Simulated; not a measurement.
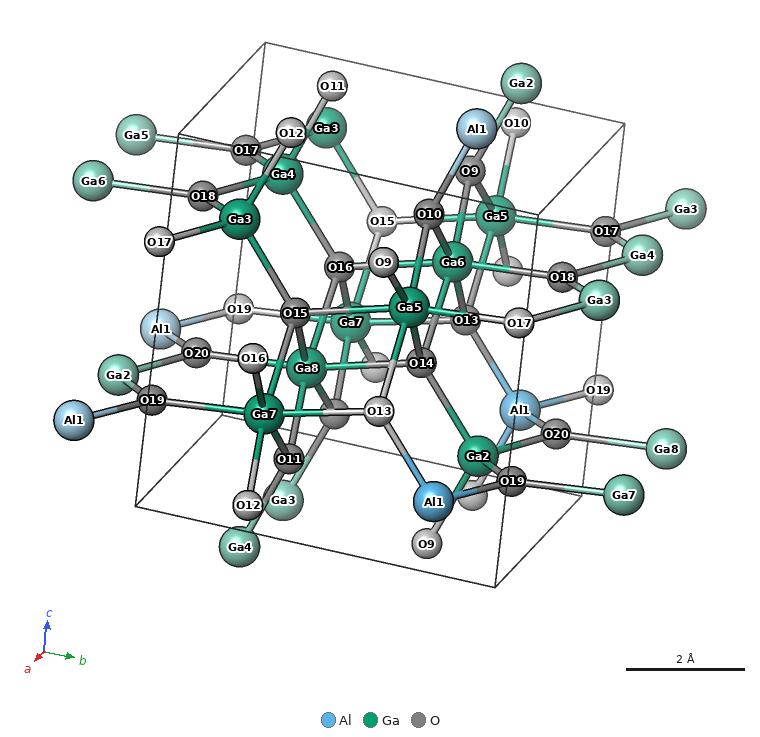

*The structure (ball-and-stick view of the reduced cell, seen slightly off an axis; neighbours outside the cell are drawn fainter; atoms are numbered from 1 in the order of the input).*

Single-point calculation of AlGa7O12

The run: single-point calculation of AlGa7O12 (P1, 20 atoms in the cell). Method and program: DFT r2SCAN, scalar-relativistic, plane waves, PAW, no spin polarisation.

The structure was built on a prototype by a generator; it need not be a known phase. Figures and captions count atoms from 1; the log counts them from 0 in places.

Input
```yaml
crystal:
  lattice:
    - [0.0002056138, 6.0691452387, 5.43123e-05]
    - [-6.1176967881, 1.517079674, -0.0130506664]
    - [-1.376279979, 3.0345759765, 5.6196474031]
  atoms:
    - { symbol: Al, position: [0.1483667487, 0.8182526359, 0.7945586623] }
    - { symbol: Ga, position: [0.6470811585, 0.8219669801, 0.794097191] }
    - { symbol: Ga, position: [0.8528128423, 0.180986514, 0.2033708953] }
    - { symbol: Ga, position: [0.3525242364, 0.1801336687, 0.2055563092] }
    - { symbol: Ga, position: [0.6736065389, 0.6824796065, 0.3139076293] }
    - { symbol: Ga, position: [0.1710787832, 0.683389997, 0.3135725244] }
    - { symbol: Ga, position: [0.3273809244, 0.3175226602, 0.6852991276] }
    - { symbol: Ga, position: [0.8293264736, 0.3147439993, 0.685245481] }
    - { symbol: O, position: [0.5273262762, 0.6705835881, 0.1097680267] }
    - { symbol: O, position: [0.030808645, 0.6768631832, 0.1001697891] }
    - { symbol: O, position: [0.473885683, 0.3264403618, 0.8902261154] }
    - { symbol: O, position: [0.9709622408, 0.3330931925, 0.8903147998] }
    - { symbol: O, position: [0.3013945123, 0.6566641863, 0.570253942] }
    - { symbol: O, position: [0.8052682758, 0.6540811395, 0.5614901973] }
    - { symbol: O, position: [0.6947182191, 0.3457787324, 0.4376131321] }
    - { symbol: O, position: [0.1948025983, 0.3479829266, 0.4365442059] }
    - { symbol: O, position: [0.6196523758, 0.0071025842, 0.2577163223] }
    - { symbol: O, position: [0.1189538858, 0.0077634952, 0.2577534485] }
    - { symbol: O, position: [0.371540393, 0.9876771279, 0.7464371541] }
    - { symbol: O, position: [0.8885091886, 0.9864934208, 0.7461050469] }
basis:
  ecutwfc: 500
kpoints:
  mp_grid: { grid: [6, 6, 6] }
  band_path:
    path: [[0.0, 0.0, 0.0], [0.197917, -0.447917, -0.395833]]
    npoints: 1
hamiltonian:
  xc: r2scan
scf:
  occupations: { method: gaussian, width: 0.02 }
  n_extra_bands: 13
output:
  forces: true
  stress: true
  eigenvalues: true
```

Hardware: 8 threads of Arm Neoverse V2, 24 GiB of memory available, shared host.

Command:
```bash
dft run input.yaml --threads 8 --pin off --max-ram 22528MiB --backend cpu --events-out ev --progress --plain --runs-dir out
```

Output
```
scf.n_extra_bands = 13 over 83 filled bands (N_el = 166.0): the run solves 96 bands
Engine: dft, aarch64-unknown-linux-gnu
Pseudopotentials: kind: paw
Pseudopotential: Al, paw, valence charge 3, recommended cutoff 500 eV (meta_gga), Al.paw
Pseudopotential: Ga, paw, valence charge 13, recommended cutoff 500 eV (meta_gga), Ga.paw
Pseudopotential: O, paw, valence charge 6, recommended cutoff 500 eV (meta_gga), O.paw
Functional definition: r2SCAN
  parameter k0 = 0.174
  parameter k1 = 0.065
  parameter a1 = 4.9479
  exchange = r2scan_x(k0 = k0, k1 = k1, a1 = a1)
  correlation = r2scan_c
Crystal: 20 atoms, lattice volume = 208.763 Å³
Basis set: ecut = 500 eV, 5275 PW (Γ), exchange–correlation on 180×192×192 points (64 copies of the dense FFT grid, shifted against one another)
Bands: 96, of which v1, the nominal top of the filled ones, is band 83 counted from 1 (82 counted from 0)
Symmetry: 1 space group operations
Space group: P1 (ITA 1), of the structure as read, at distance tolerance 5.9e-5 Å
k-points: 112 of 216 (time reversal used)
Non-local potential: Al, projectors of the file, l = 0: 2, l = 1: 2, l = 2: 1
Non-local potential: Ga, projectors of the file, l = 0: 2, l = 1: 2, l = 2: 3, l = 3: 1
Non-local potential: O, projectors of the file, l = 0: 2, l = 1: 2, l = 2: 1
PAW form: soft (Blöchl's): semilocal exchange-correlation on the pseudo side does not see the compensation charge
PAW frozen core: Al, regenerated for the run's functional (the file was generated under x = pbe(κ = 0.804, μ = 0.2195149727645171), c = pbe(β = 0.06672455060314922))
PAW frozen core: Ga, regenerated for the run's functional (the file was generated under x = pbe(κ = 0.804, μ = 0.2195149727645171), c = pbe(β = 0.06672455060314922))
PAW frozen core: O, regenerated for the run's functional (the file was generated under x = pbe(κ = 0.804, μ = 0.2195149727645171), c = pbe(β = 0.06672455060314922))
PAW one-centre angular grid: Al, 302 points (default); XC on 160 Gauss nodes
PAW one-centre angular grid: Ga, 590 points (default); XC on 160 Gauss nodes
PAW one-centre angular grid: O, 302 points (default); XC on 160 Gauss nodes
Initial density: superposition of atomic densities (neutral atoms: chi_scale 0, normalization atom), corrected by the library's trained network
Initial wavefunctions: pseudopotential atomic-orbital guess
Functional: x = r2scan, c = r2scan; τ floored in thin density (d = 2e-4 eV/Å³)
SCF iter   1: F=—  HF=-33908.344948 eV  |F-HF|=—  |Δ(HF+E_count)|=         —  Δρ=1.30e-2  dr2=1.66e-1  dr2_τ=8.34e-1  ethr=1.77e-3  ⟨swp⟩=6.0  Hψ=37593  notcnv=0  defer=267
preconditioner: auto → Resta (q_TF=auto, 2.626 Å⁻¹)  ε∞=4.5  [insulator: Δε(μ)=3.263 eV  Ē_g=17.626 eV  σ=0.020 eV  W_gap=1.00  n_scr=66 (ndim 8)  ℏωp=33.1 eV  f_vac=0.009  D(μ)=0.00/eV (n_scr^D=0)  ε∞_Penn≈4.5]
SCF iter   2: F=—  HF=-33908.714599 eV  |F-HF|=—  |Δ(HF+E_count)|=   3.70e-1  Δρ=6.56e-3  dr2=5.04e-2  dr2_τ=2.08e-3  ethr=1.00e-4  ⟨swp⟩=3.0  Hψ=23169  notcnv=0  defer=733
SCF iter   3: F=—  HF=-33908.713618 eV  |F-HF|=—  |Δ(HF+E_count)|=   9.81e-4  Δρ=3.26e-3  dr2=7.78e-3  dr2_τ=9.04e-4  ethr=3.04e-5  ⟨swp⟩=2.3  Hψ=18291  notcnv=0  defer=733
SCF iter   4: F=—  HF=-33908.712138 eV  |F-HF|=—  |Δ(HF+E_count)|=   1.48e-3  Δρ=5.11e-4  dr2=3.51e-4  dr2_τ=1.07e-4  ethr=4.69e-6  ⟨swp⟩=2.0  Hψ=18694  notcnv=0  defer=733
SCF iter   5: F=—  HF=-33908.712260 eV  |F-HF|=—  |Δ(HF+E_count)|=   1.23e-4  Δρ=1.57e-4  dr2=3.36e-5  dr2_τ=3.85e-6  ethr=2.12e-7  ⟨swp⟩=2.4  Hψ=19382  notcnv=0  defer=733
SCF iter   6: F=—  HF=-33908.712185 eV  |F-HF|=—  |Δ(HF+E_count)|=   7.56e-5  Δρ=6.72e-5  dr2=7.06e-6  dr2_τ=1.08e-6  ethr=2.02e-8  ⟨swp⟩=2.0  Hψ=19313  notcnv=0  defer=733
SCF iter   7: F=—  HF=-33908.712183 eV  |F-HF|=—  |Δ(HF+E_count)|=   2.16e-6  Δρ=1.46e-5  dr2=3.72e-7  dr2_τ=3.11e-8  ethr=4.25e-9  ⟨swp⟩=2.0  Hψ=18938  notcnv=0  defer=733
SCF iter   8: F=-33908.712183 eV  HF=-33908.712183 eV  |F-HF|=2.30e-8  |Δ(HF+E_count)|=   2.81e-7  Δρ=5.20e-6  dr2=5.25e-8  dr2_τ=3.62e-9  ethr=6.02e-11  ⟨swp⟩=11.4  Hψ=48212  notcnv=0
SCF 1 converged in 8 iterations: F = -33908.712183 eV  dr2 = 5.25e-8
  greatest PAW one-centre occupation: 0.997 electrons in one spin orbital (limit 2), on the Ga atom at site 6 (counted from 0), in its partial waves of l = 2
NSCF: frozen V_eff on 2 k-points
SCF converged after 8 iterations
Free energy (F): -33908.712183 eV
Harris-Foulkes:  -33908.712183 eV  (|F-HF|=2.30e-8)
Internal energy: -33908.712183 eV  (E = F + TS)
E sigma→0 (E₀):  -33908.712183 eV
Fermi energy:    9.054853 eV
--- Per-component energies (eV) ---
  E_band       = -306.105659
  E_kinetic    = 2961.596170
  E_local      = -17186.569481  (includes V_loc(G=0)·N_el)
  E_nonlocal   = 3633.133356
  E_hartree    = 7718.043172
  E_xc         = -1345.183544
  E_vxc        = -1702.509761  (∫ρ·V_xc dr)
  E_paw        = -16496.075893  (= ΣΔE_a)
  E_vpaw       = -3550.138821  (= ΣTr[D̂ρ^β])
  E_aug_tail   = 0.012061  (compensation charges beyond the density's cutoff)
  E_vtau       = 102.282440  (kinetic-family band-sum trace: ∫τ·v_τ [+ j·A + Jᵃ·Aᵃ] dr)
  E_ewald      = -13188.653136
  E_core_change = -5.014888  (= ΣΔE_core)
  E_smearing   = -0.000000  (= −TS)
  E_closure    = -0.000000  (closes the sum)
  Σ components = -33908.712183   (vs F -33908.712183, Δ=0.00e0)
--- Forces (eV/Å), atoms counted from 1 ---
  atom   1  Al     0.00960707    -0.00059988    -0.01444111
  atom   2  Ga     0.05918608     0.00099605    -0.00698701
  atom   3  Ga    -0.03773811    -0.00038719     0.01121870
  atom   4  Ga    -0.03653089     0.00031339     0.01437876
  atom   5  Ga     0.01499461    -0.00148910     0.01432584
  atom   6  Ga     0.02082330     0.00147522     0.01425560
  atom   7  Ga    -0.03941662    -0.01036906    -0.00453641
  atom   8  Ga    -0.04080370     0.01045948    -0.00985671
  atom   9  O     -0.10049774    -0.00073876    -0.05287357
  atom  10  O     -0.08497200     0.00082589    -0.11036470
  atom  11  O      0.10933149     0.00202213     0.06447651
  atom  12  O      0.11626546    -0.00257046     0.06644811
  atom  13  O     -0.07697607     0.00184536     0.09872814
  atom  14  O     -0.04916496    -0.00207547     0.04392254
  atom  15  O      0.05126518     0.00150640    -0.05806172
  atom  16  O      0.04572307    -0.00180837    -0.06067065
  atom  17  O     -0.02895773     0.00039459    -0.04595379
  atom  18  O     -0.02600163    -0.00045075    -0.04513853
  atom  19  O      0.04901587    -0.03415666     0.04028512
  atom  20  O      0.04477491     0.03482005     0.04089562
  max |Σ_I F_I| component: 7.24e-5 eV/Å
--- Stress (GPa, compression-positive) ---
       -1.305017      -0.002434      -0.104956
       -0.002436      -1.698583      -0.000549
       -0.104924      -0.000551      -1.165200
  P = ⅓ Tr σ = -1.3896 GPa (-13.896 kbar)
--- Band table (eV; the first three rows and the last of 112) ---
  k-point 0: bands = ["-12.3404", "-11.2583", "-11.1863", "-11.1201", "-11.0343", "-11.0223", "-10.8614", "-10.7347", "-10.7136", "-10.6612", "-10.5445", "-10.3232", "-5.7713", "-5.7532", "-5.6365", "-5.6304", "-5.6192", "-5.6083", "-5.5855", "-5.5809", "-5.5561", "-5.5500", "-5.5450", "-5.5076", "-5.4992", "-5.4587", "-5.4410", "-5.4148", "-5.3964", "-5.3545", "-5.3474", "-5.3427", "-5.3348", "-5.3204", "-5.3130", "-5.3090", "-5.2889", "-5.2764", "-5.2657", "-5.2445", "-5.2291", "-5.1917", "-5.0555", "-5.0405", "-4.9145", "-4.7804", "-4.7155", "0.5502", "1.1380", "1.3576", "1.5136", "1.6450", "1.9705", "2.7001", "2.7721", "2.8974", "3.2334", "3.6230", "3.7888", "3.8762", "4.5857", "4.6715", "4.7831", "4.9522", "5.0276", "5.1635", "5.2549", "5.3896", "5.4385", "5.7744", "5.8661", "6.0393", "6.2060", "6.3149", "6.3709", "6.4675", "6.6465", "6.7292", "6.7414", "6.8643", "6.9692", "7.1388", "7.3565", "10.6794", "14.0487", "14.8352", "15.0242", "15.1024", "15.2335", "16.0798", "16.1409", "16.6268", "16.9587", "17.0493", "17.4453", "17.5031"]
  k-point 1: bands = ["-12.2914", "-11.3247", "-11.2016", "-11.1344", "-11.0499", "-11.0140", "-10.8514", "-10.7519", "-10.6980", "-10.6598", "-10.5212", "-10.3166", "-5.7659", "-5.7546", "-5.6423", "-5.6366", "-5.6262", "-5.6162", "-5.6010", "-5.5870", "-5.5615", "-5.5528", "-5.5442", "-5.5082", "-5.4964", "-5.4617", "-5.4416", "-5.4226", "-5.3946", "-5.3751", "-5.3563", "-5.3472", "-5.3317", "-5.3208", "-5.3177", "-5.3049", "-5.2892", "-5.2709", "-5.2459", "-5.2413", "-5.2327", "-5.1858", "-5.1222", "-4.9472", "-4.9012", "-4.7462", "-4.6716", "0.6590", "0.9697", "1.3124", "1.5781", "1.7207", "1.9039", "2.6581", "2.7123", "2.8638", "3.2557", "3.5952", "3.8919", "3.9595", "4.4525", "4.6618", "4.7694", "5.0243", "5.1794", "5.2244", "5.3510", "5.3672", "5.3923", "5.6817", "5.8400", "5.9662", "6.1360", "6.2701", "6.3454", "6.5111", "6.7281", "6.7682", "6.8061", "6.8207", "6.9402", "7.0879", "7.1769", "11.1094", "14.1801", "14.5150", "14.8037", "15.0230", "15.5966", "15.9124", "15.9541", "16.3353", "16.7662", "17.0472", "17.3026", "17.4787"]
  k-point 2: bands = ["-12.1641", "-11.4978", "-11.2286", "-11.1569", "-11.0822", "-10.9833", "-10.8409", "-10.7487", "-10.6812", "-10.6692", "-10.4816", "-10.3090", "-5.7571", "-5.7520", "-5.6913", "-5.6496", "-5.6460", "-5.6196", "-5.6120", "-5.5838", "-5.5769", "-5.5436", "-5.5306", "-5.5108", "-5.4965", "-5.4689", "-5.4482", "-5.4308", "-5.4024", "-5.3811", "-5.3754", "-5.3544", "-5.3422", "-5.3301", "-5.3165", "-5.3008", "-5.2794", "-5.2719", "-5.2427", "-5.2382", "-5.2262", "-5.1832", "-5.1370", "-4.8878", "-4.8628", "-4.6720", "-4.5842", "0.7482", "0.9648", "1.1476", "1.5350", "1.8201", "1.8848", "2.4554", "2.5403", "3.0997", "3.2712", "3.6690", "4.0600", "4.1421", "4.3639", "4.5132", "4.7749", "4.8658", "5.1453", "5.2819", "5.3313", "5.4424", "5.5027", "5.5623", "5.8504", "5.9064", "6.1087", "6.1351", "6.2703", "6.4586", "6.6427", "6.7763", "6.8748", "6.9041", "6.9125", "7.1402", "7.1519", "12.0329", "13.9737", "14.0065", "14.7457", "15.1498", "15.3115", "15.7294", "15.9162", "16.2777", "16.3553", "16.6839", "16.8697", "17.9417"]
  k-point 111: bands = ["-11.7512", "-11.6860", "-11.3341", "-11.3030", "-11.0406", "-10.9892", "-10.8114", "-10.8034", "-10.7528", "-10.6575", "-10.4791", "-10.3228", "-5.7239", "-5.7094", "-5.6702", "-5.6595", "-5.6444", "-5.6275", "-5.6132", "-5.5768", "-5.5715", "-5.5340", "-5.5127", "-5.5006", "-5.4931", "-5.4786", "-5.4692", "-5.4611", "-5.4550", "-5.3999", "-5.3957", "-5.3715", "-5.3534", "-5.3414", "-5.3284", "-5.3090", "-5.2979", "-5.2947", "-5.2750", "-5.2562", "-5.2440", "-5.1248", "-5.0336", "-4.9235", "-4.8219", "-4.6758", "-4.6439", "1.2756", "1.3572", "1.5453", "1.7428", "2.0014", "2.1401", "2.8181", "2.9675", "3.2613", "3.3592", "3.4844", "3.5501", "3.8146", "3.9804", "4.2557", "4.2872", "4.7366", "4.7707", "4.8628", "4.8973", "5.2702", "5.2887", "5.6485", "5.7176", "5.7749", "5.9172", "6.1563", "6.2041", "6.4406", "6.4593", "6.7212", "6.7403", "6.8593", "6.9194", "7.2518", "7.2836", "13.6285", "13.8242", "14.6443", "15.1514", "15.2162", "15.3914", "15.8077", "16.1561", "16.4997", "16.8206", "16.9821", "17.2092", "18.6830"]
```

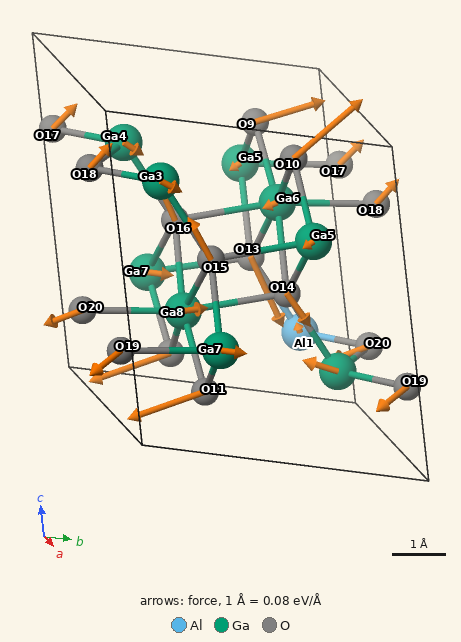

*Forces on the atoms as orange arrows (ball-and-stick view of the reduced cell, seen slightly off an axis; atoms are numbered from 1 in the order of the input).*

The largest act on O10 (0.14 eV/Å); O12 (0.13 eV/Å); O11, O13 (0.13 eV/Å); O9 (0.11 eV/Å), among others. The geometry is not a stationary point of this energy.

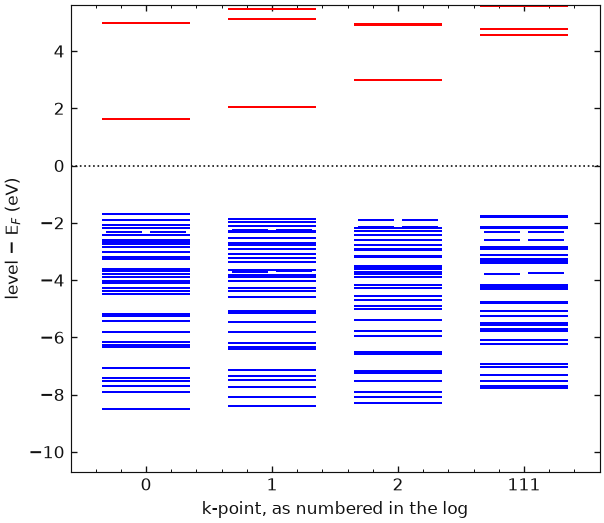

*Kohn–Sham levels near the Fermi level (dotted) at the few k-points that the log prints; levels within 0.02 eV of each other stand side by side.*

Among these points the highest filled and lowest empty levels are 3.32 eV apart; the gap on the full mesh, 3.25 eV, has an edge at a point that isn't printed.

Key numbers

```csv
quantity,value
outcome,converged
space group (tolerance 0.01 Å),P1 (1)
electrons treated,166
free energy,−33908.7122 eV
Fermi energy,9.055 eV
gap on the k-point mesh,3.25 eV
gap on the band path,3.24 eV
pressure,−1.39 GPa
largest force (length of the vector),0.139 eV/Å
wall time,79 s (CPU time 10 min)
peak memory,2.7 GiB
```
